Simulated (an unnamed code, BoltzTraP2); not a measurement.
# Strain and the band edges of K3SF (invented, antiperovskite type)

Aim: how do the band edges of K3SF (invented, antiperovskite type) move and split under small strains? The cell was relaxed beforehand at this level; its volume lies 24.1 % under that of the starting entry.

Main program and level: unnamed code; DFT PBEsol, scalar-relativistic, plane waves, PAW.

## Step 1: Starting point

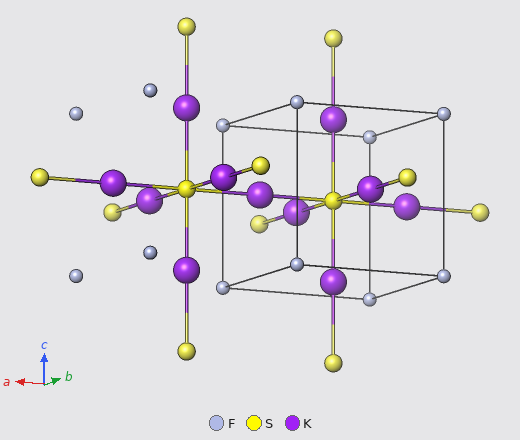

The cell as given, from a free direction (fluorine light blue, sulfur yellow, potassium purple). 2×1×1 cells are drawn. Some periodic images of atoms are drawn too.

## Step 2: Tighter thresholds

The runs that follow take small differences, which need a base closer to rest than an ordinary relaxation gives.

Input file input.yaml:

```yaml
crystal:
  lattice:
    - [5.873222574, 0.0, 0.0]
    - [0.0, 5.873222574, 0.0]
    - [0.0, 0.0, 5.873222574]
  atoms:
    - { symbol: F, position: [0.0, 0.0, 0.0] }
    - { symbol: S, position: [0.5, 0.5, 0.5] }
    - { symbol: K, position: [0.5, 0.5, 0.0] }
    - { symbol: K, position: [0.5, 0.0, 0.5] }
    - { symbol: K, position: [0.0, 0.5, 0.5] }
kpoints:
  mp_grid: { grid: [6, 6, 6] }
hamiltonian:
  xc: pbesol
scf:
  occupations: { method: fixed }
output:
  forces: true
  stress: true
  eigenvalues: true
relax:
  adjacent_minimum: "off"
  f_tol: 0.001
  max_steps: 60
  cell: { stress_tol: 0.01 }
```

Command:

```sh
$ dft run input.yaml --threads 4 --pin off --max-ram 9216MiB --backend cpu --events-out ev --progress --plain --runs-dir out
```

Numbers of over 12 decimals in the logs are rounded to 6 here.

The log of the run:

```text
Engine: dft, aarch64-unknown-linux-gnu
Pseudopotentials: kind: paw
Pseudopotential: F, paw, valence charge 7, recommended cutoff 420 eV (normal), F.paw
Pseudopotential: S, paw, valence charge 6, recommended cutoff 420 eV (normal), S.paw
Pseudopotential: K, paw, valence charge 9, recommended cutoff 420 eV (normal), K.paw
Functional definition: PBEsol
  exchange = pbesol_x
  correlation = pbesol_c
[...]
cell:  # Å, volume = 202.5953 Å³
    - [5.873222574, 0.0, 0.0]
    - [0.0, 5.873222574, 0.0]
    - [0.0, 0.0, 5.873222574]
  atoms:
    - { symbol: F, position: [0.0, 0.0, 0.0] }
    - { symbol: S, position: [0.5, 0.5, 0.5] }
    - { symbol: K, position: [0.5, 0.5, 0.0] }
    - { symbol: K, position: [0.5, 0.0, 0.5] }
    - { symbol: K, position: [0.0, 0.5, 0.5] }
[key lines of the parts left out:]
SCF converged after 7 iterations
Free energy (F): -6237.104906 eV
Fermi energy:    0.805371 eV
P = ⅓ Tr σ = -0.0036 GPa (-0.036 kbar)
```

The job ended after 3.6 s (4 threads of Arm Neoverse V2, shared host; peak memory 0.49 GiB; 13 s of CPU time).

Little changed from the start: no atom moved by 0.005 Å and no cell edge by 0.1 %.

This step gave:

| Property | Result |
| --- | --- |
| free energy | -6237.1049 eV |
| pressure | -0.003563 GPa |
| energy per atom | -1247.4210 eV |
| volume per atom | 40.52 Å³ |
| VBM k | 0, 0, 0 |
| CBM k | 0, 0, 0 |
| gap on the ground-state mesh | 1.963 eV |
| direct gap on the ground-state mesh | 1.963 eV |

## Step 3: Curvature at the band edges

Central differences along 13 directions give the curvature at each extremum. Two step lengths are used, which the caption names.

input.yaml, the sections that differ from step 2:

```yaml
scf:
  occupations: { method: gaussian, width: 0.01 }
  n_extra_bands: 11
output:
  eigenvalues: true
  eigenstates:
    kpoints:
      - [0.0, 0.0, 0.0]
      - [0.007478019, 0.0, 0.0]
      - [0.0, 0.007478019, 0.0]
      - [0.0, 0.0, 0.007478019]
      - [0.005287758, 0.005287758, 0.0]
      - [0.005287758, -0.005287758, 0.0]
      - [0.005287758, 0.0, 0.005287758]
      - [0.005287758, 0.0, -0.005287758]
      [... 98 more points cut here ...]
checkpoint:
  read: start.run
  write: ck
  compress: false
  write_wavefunctions: false
  write_every: 100000
# crystal, kpoints, hamiltonian: as in step 2
# relax: removed
```

The log of the run:

```text
Warning: checkpoint.read: basis.xc_grid differs: saved 2, current 1 (points along each axis for each point of the dense box; where the key is left out runs that use forces, runs that use the stress, dielectric runs by a finite field, finite-displacement phonons, runs of phonons.displacement_patterns under a GGA or a meta-GGA, phonons by method: dfpt, dielectric runs by the response, runs on support functions, runs on [...]
[...]
--- Band table (eV; the first three rows and the last of 20) ---
  k-point 0: bands = [... 16 lower, 0.0394, 0.8054, 0.8054, 0.8054, 2.7703, 5.4398, 5.4398, 5.8104, ... 7 higher]
  k-point 1: bands = [... 16 lower, 0.0407, 0.5788, 0.7840, 0.7840, 2.9839, 5.3641, 5.5886, 5.8596, ... 7 higher]
  k-point 2: bands = [... 16 lower, 0.0435, 0.1861, 0.7419, 0.7419, 3.5050, 4.9265, 5.9713, 5.9928, ... 7 higher]
  k-point 19: bands = [... 16 lower, -0.0947, 0.0164, 0.0164, 0.0164, 5.5416, 5.7262, 5.7262, 5.7262, ... 7 higher]
[key lines of the parts left out:]
SCF converged after 2 iterations
Free energy (F): -6237.105258 eV
Fermi energy:    1.787889 eV
```

Run time: 7 s. Hardware: 4 threads; peak memory 0.59 GiB.

This step gave:

- free energy: -6237.1053 eV
- energy per atom: -1247.4211 eV
- gap: 1.965 eV
- gap on the ground-state mesh: 1.965 eV
- direct gap on the ground-state mesh: 1.965 eV
- least direct gap at the extrema: 1.965 eV

Principal masses from central differences at 0.008 and 0.03 1/Å; none where several bands meet, where no mass tensor could be fitted or where the gap at the point is too small for a parabola. Band extrema:

| band | point | k1 | k2 | k3 | valleys in the zone | degeneracy | E - E_VBM (eV) | direct gap there (eV) | m1 (m_e) | m2 (m_e) | m3 (m_e) | DOS mass of one valley (m_e) | conductivity mass (m_e) | non-parabolicity (1/eV) |
| --- | --- | --- | --- | --- | --- | --- | --- | --- | --- | --- | --- | --- | --- | --- |
| conduction | Γ | 0 | 0 | 0 | 1 | 1 | 1.965 | 1.965 | 0.52 | 0.52 | 0.52 | 0.52 | 0.52 | - |
| valence | Γ | 0 | 0 | 0 | 1 | 3 | 0 | 1.965 | - | - | - | - | - | - |

The refined gap is 1.965 eV, within a few meV of the value on the ground-state mesh. The valence top is threefold here, which spin–orbit coupling would split.

## Step 4: Strained cell: uniform, +0.5 %

Uniform scaling of the cell gives the volume potentials and the stiffness against it.

The cell differs from the one that the last finished run ended in (a 5.873 → 5.903 Å, b 5.873 → 5.903 Å, c 5.873 → 5.903 Å).

Input file input.yaml:

```yaml
crystal:
  lattice:
    - [5.9025886869, 0.0, 0.0]
    - [0.0, 5.9025886869, 0.0]
    - [0.0, 0.0, 5.9025886869]
  atoms:
    - { symbol: F, position: [0.0, 0.0, 0.0] }
    - { symbol: S, position: [0.5, 0.5, 0.5] }
    - { symbol: K, position: [0.5, 0.5, 0.0] }
    - { symbol: K, position: [0.5, 0.0, 0.5] }
    - { symbol: K, position: [0.0, 0.5, 0.5] }
kpoints:
  mp_grid: { grid: [4, 4, 4] }
hamiltonian:
  xc: pbesol
scf:
  occupations: { method: gaussian, width: 0.01 }
  n_extra_bands: 9
output:
  forces: true
  stress: true
  eigenvalues: true
  eigenstates: { kpoints: [[0.0, 0.0, 0.0], [0.0, 0.0, 0.0]] }
  write_potential: true
  volumetric_format: npy
```

The log of the run:

```text
[...]
Crystal: 5 atoms, lattice volume = 205.649 Å³
Basis set: ecut = 420 eV, 3959 PW (Γ), exchange–correlation on 80×80×80 points (8 copies of the dense FFT grid, shifted against one another)
Bands: 29, of which v1, the nominal top of the filled ones, is band 20 counted from 1 (19 counted from 0)
Symmetry: 48 space group operations
[...]
k-points: 10 of 64
[...]
k-point 0: bands = [... 16 lower, -0.0022, 0.7243, 0.7243, 0.7243, 2.6905, 5.3518, 5.3518, 5.7416, ... 5 higher]
  k-point 1: bands = [... 16 lower, 0.0006, 0.3060, 0.6832, 0.6832, 3.1315, 5.1071, 5.6748, 5.8432, ... 5 higher]
  k-point 2: bands = [... 16 lower, 0.0038, 0.0038, 0.6429, 0.6429, 4.0527, 4.1702, 5.9653, 5.9845, ... 5 higher]
  k-point 9: bands = [... 16 lower, -0.1482, -0.0246, -0.0246, -0.0246, 5.4670, 5.6195, 5.6195, 5.6195, ... 5 higher]
[key lines of the parts left out:]
SCF converged after 7 iterations
Free energy (F): -6237.102412 eV
Fermi energy:    1.707388 eV
P = ⅓ Tr σ = -0.1930 GPa (-1.930 kbar)
```

It took 1.4 s on 4 threads; peak memory 0.46 GiB; 4.9 s of CPU time.

From the run's Fermi level; bands 1 to 20 are filled. Levels at the listed points:

| k1 | k2 | k3 | band 18 (eV) | band 19 (eV) | band 20 (eV) | band 21 (eV) | band 22 (eV) | band 23 (eV) |
| --- | --- | --- | --- | --- | --- | --- | --- | --- |
| 0 | 0 | 0 | -0.9831 | -0.9831 | -0.9831 | 0.9831 | 3.644 | 3.644 |
| 0 | 0 | 0 | -0.9831 | -0.9831 | -0.9831 | 0.9831 | 3.644 | 3.644 |

The pressure is -0.19 GPa.

The run ends at a pressure of -0.19 GPa.

## Step 5: Strained cell: uniform, -0.5 %

The same strain reversed: the difference of the two runs gives the linear term.

The cell differs from the one that the last finished run ended in (a 5.903 → 5.844 Å, b 5.903 → 5.844 Å, c 5.903 → 5.844 Å).

input.yaml: that of step 4 with these lines changed.

```diff
@@ -2,5 +2,5 @@
   lattice:
-    - [5.9025886869, 0.0, 0.0]
-    - [0.0, 5.9025886869, 0.0]
-    - [0.0, 0.0, 5.9025886869]
+    - [5.8438564611, 0.0, 0.0]
+    - [0.0, 5.8438564611, 0.0]
+    - [0.0, 0.0, 5.8438564611]
   atoms:
```

The log of the run:

```text
[...]
Crystal: 5 atoms, lattice volume = 199.572 Å³
Basis set: ecut = 420 eV, 3887 PW (Γ), exchange–correlation on 80×80×80 points (8 copies of the dense FFT grid, shifted against one another)
Bands: 29, of which v1, the nominal top of the filled ones, is band 20 counted from 1 (19 counted from 0)
Symmetry: 48 space group operations
[...]
k-points: 10 of 64
[...]
k-point 0: bands = [... 16 lower, 0.0809, 0.8913, 0.8913, 0.8913, 2.8492, 5.5236, 5.5236, 5.8809, ... 5 higher]
  k-point 1: bands = [... 16 lower, 0.0833, 0.4476, 0.8470, 0.8470, 3.2997, 5.2919, 5.8532, 5.9844, ... 5 higher]
  k-point 2: bands = [... 16 lower, 0.0858, 0.0858, 0.8039, 0.8039, 4.2501, 4.3413, 6.1086, 6.1580, ... 5 higher]
  k-point 9: bands = [... 16 lower, -0.0379, 0.0566, 0.0566, 0.0566, 5.6182, 5.8305, 5.8305, 5.8305, ... 5 higher]
[key lines of the parts left out:]
SCF converged after 7 iterations
Free energy (F): -6237.102318 eV
Fermi energy:    1.870242 eV
P = ⅓ Tr σ = 0.2033 GPa (2.033 kbar)
```

Elapsed: 1.4 s, on 4 threads; peak memory 0.46 GiB.

From the run's Fermi level; bands 1 to 20 are filled. Levels at the listed points:

| k1 | k2 | k3 | band 18 (eV) | band 19 (eV) | band 20 (eV) | band 21 (eV) | band 22 (eV) | band 23 (eV) |
| --- | --- | --- | --- | --- | --- | --- | --- | --- |
| 0 | 0 | 0 | -0.979 | -0.979 | -0.979 | 0.9789 | 3.653 | 3.653 |
| 0 | 0 | 0 | -0.979 | -0.979 | -0.979 | 0.9789 | 3.653 | 3.653 |

The pressure is 0.20 GPa.

The run ends at a pressure of 0.20 GPa.

## Step 6: Strained cell: along z, +0.5 %

A stretch along z lowers the symmetry: it can split degenerate edges and shift valleys on the z axis against those on x and y.

The cell differs from the one that the last finished run ended in (a 5.844 → 5.873 Å, b 5.844 → 5.873 Å, c 5.844 → 5.903 Å).

input.yaml: that of step 5 with these lines changed.

```diff
@@ -2,5 +2,5 @@
   lattice:
-    - [5.8438564611, 0.0, 0.0]
-    - [0.0, 5.8438564611, 0.0]
-    - [0.0, 0.0, 5.8438564611]
+    - [5.873222574, 0.0, 0.0]
+    - [0.0, 5.873222574, 0.0]
+    - [0.0, 0.0, 5.9025886869]
   atoms:
```

The log of the run:

```text
[...]
Crystal: 5 atoms, lattice volume = 203.608 Å³
Basis set: ecut = 420 eV, 3919 PW (Γ), exchange–correlation on 80×80×80 points (8 copies of the dense FFT grid, shifted against one another)
Bands: 29, of which v1, the nominal top of the filled ones, is band 20 counted from 1 (19 counted from 0)
Symmetry: 16 space group operations
[...]
k-points: 18 of 64
[...]
k-point 0: bands = [... 16 lower, 0.0256, 0.7668, 0.7850, 0.7850, 2.7426, 5.3961, 5.4208, 5.7859, ... 5 higher]
  k-point 1: bands = [... 16 lower, 0.0282, 0.3484, 0.7440, 0.7440, 3.1852, 5.1568, 5.7430, 5.8909, ... 5 higher]
  k-point 2: bands = [... 16 lower, 0.0311, 0.0311, 0.7039, 0.7039, 4.1067, 4.2259, 6.0103, 6.0454, ... 5 higher]
  k-point 17: bands = [... 16 lower, -0.1107, 0.0020, 0.0020, 0.0024, 5.5168, 5.6810, 5.6929, 5.6929, ... 5 higher]
[key lines of the parts left out:]
SCF converged after 7 iterations
Free energy (F): -6237.103706 eV
Fermi energy:    1.763840 eV
P = ⅓ Tr σ = -0.0661 GPa (-0.661 kbar)
```

It took 2.1 s on 4 threads; peak memory 0.49 GiB; 7.7 s of CPU time.

From the run's Fermi level; bands 1 to 20 are filled. Levels at the listed points:

| k1 | k2 | k3 | band 18 (eV) | band 19 (eV) | band 20 (eV) | band 21 (eV) | band 22 (eV) | band 23 (eV) |
| --- | --- | --- | --- | --- | --- | --- | --- | --- |
| 0 | 0 | 0 | -0.9971 | -0.9788 | -0.9788 | 0.9788 | 3.632 | 3.657 |
| 0 | 0 | 0 | -0.9971 | -0.9788 | -0.9788 | 0.9788 | 3.632 | 3.657 |

At this level the gap is 1.96 eV on the k-mesh of the self-consistent run, which can miss the band edges.

## Step 7: Strained cell: along z, -0.5 %

The opposite sign, so that central differences cancel the even orders.

The cell differs from the one that the last finished run ended in (c 5.903 → 5.844 Å).

input.yaml: that of step 6 with these lines changed.

```diff
@@ -4,3 +4,3 @@
     - [0.0, 5.873222574, 0.0]
-    - [0.0, 0.0, 5.9025886869]
+    - [0.0, 0.0, 5.8438564611]
   atoms:
```

The log of the run:

```text
[...]
Crystal: 5 atoms, lattice volume = 201.582 Å³
Basis set: ecut = 420 eV, 3903 PW (Γ), exchange–correlation on 80×80×80 points (8 copies of the dense FFT grid, shifted against one another)
Bands: 29, of which v1, the nominal top of the filled ones, is band 20 counted from 1 (19 counted from 0)
Symmetry: 16 space group operations
[...]
k-points: 18 of 64
[...]
k-point 0: bands = [... 16 lower, 0.0537, 0.8281, 0.8281, 0.8473, 2.7955, 5.4533, 5.4782, 5.8305, ... 5 higher]
  k-point 1: bands = [... 16 lower, 0.0547, 0.4038, 0.7838, 0.7838, 3.2444, 5.2410, 5.7836, 5.9358, ... 5 higher]
  k-point 2: bands = [... 16 lower, 0.0577, 0.0577, 0.7406, 0.7406, 4.1947, 4.2840, 6.0627, 6.0960, ... 5 higher]
  k-point 17: bands = [... 16 lower, -0.0748, 0.0287, 0.0293, 0.0293, 5.5672, 5.7552, 5.7552, 5.7671, ... 5 higher]
[key lines of the parts left out:]
SCF converged after 7 iterations
Free energy (F): -6237.103686 eV
Fermi energy:    1.821398 eV
P = ⅓ Tr σ = 0.0659 GPa (0.659 kbar)
```

Wall time 2.1 s (4 threads); peak memory 0.49 GiB; 7.7 s of CPU time.

From the run's Fermi level; bands 1 to 20 are filled. Levels at the listed points:

| k1 | k2 | k3 | band 18 (eV) | band 19 (eV) | band 20 (eV) | band 21 (eV) | band 22 (eV) | band 23 (eV) |
| --- | --- | --- | --- | --- | --- | --- | --- | --- |
| 0 | 0 | 0 | -0.9933 | -0.9933 | -0.9741 | 0.9741 | 3.632 | 3.657 |
| 0 | 0 | 0 | -0.9933 | -0.9933 | -0.9741 | 0.9741 | 3.632 | 3.657 |

The run ends at a pressure of 0.07 GPa.

## Step 8: Strained cell: shear along [111], +0.5 %

A shear along [111] gives the trigonal potential and C44.

The cell differs from the one that the last finished run ended in (c 5.844 → 5.873 Å, α 90.0 → 89.4°, β 90.0 → 89.4°, γ 90.0 → 89.4°).

input.yaml: that of step 7 with these lines changed.

```diff
@@ -2,5 +2,5 @@
   lattice:
-    - [5.873222574, 0.0, 0.0]
-    - [0.0, 5.873222574, 0.0]
-    - [0.0, 0.0, 5.8438564611]
+    - [5.873222574, 0.0293661129, 0.0293661129]
+    - [0.0293661129, 5.873222574, 0.0293661129]
+    - [0.0293661129, 0.0293661129, 5.873222574]
   atoms:
```

The log of the run:

```text
[...]
Crystal: 5 atoms, lattice volume = 202.580 Å³
Basis set: ecut = 420 eV, 3911 PW (Γ), exchange–correlation on 80×80×80 points (8 copies of the dense FFT grid, shifted against one another)
Bands: 29, of which v1, the nominal top of the filled ones, is band 20 counted from 1 (19 counted from 0)
Symmetry: 12 space group operations
[...]
k-points: 13 of 64
[...]
k-point 0: bands = [... 16 lower, 0.0406, 0.8033, 0.8089, 0.8089, 2.7691, 5.4372, 5.4372, 5.7835, ... 5 higher]
  k-point 1: bands = [... 16 lower, 0.0422, 0.3763, 0.7630, 0.7659, 3.2149, 5.1988, 5.7635, 5.9014, ... 5 higher]
  k-point 2: bands = [... 16 lower, 0.0444, 0.0449, 0.7216, 0.7239, 4.1505, 4.2553, 6.0269, 6.0605, ... 5 higher]
  k-point 12: bands = [... 16 lower, -0.0846, 0.0153, 0.0161, 0.0161, 5.5420, 5.6731, 5.7503, 5.7503, ... 5 higher]
[key lines of the parts left out:]
SCF converged after 7 iterations
Free energy (F): -6237.103731 eV
Fermi energy:    1.789020 eV
P = ⅓ Tr σ = -0.0025 GPa (-0.025 kbar)
```

The job ended after 1.7 s (4 threads; peak memory 0.47 GiB; 6 s of CPU time).

(Continued in part 2 of 2.)

[Launcher and loader lines and one remark on files are left out of these logs.]

[Logs are printed without paths, hosts, clocks, repeated set-up lines and the standing remarks that a program may print on its own settings, such as how far it seeks lower states.]

[Hosts, paths, dates, database ids (printed as entryN), source tags and the programs' standing remarks are cut or masked in the printed files.]
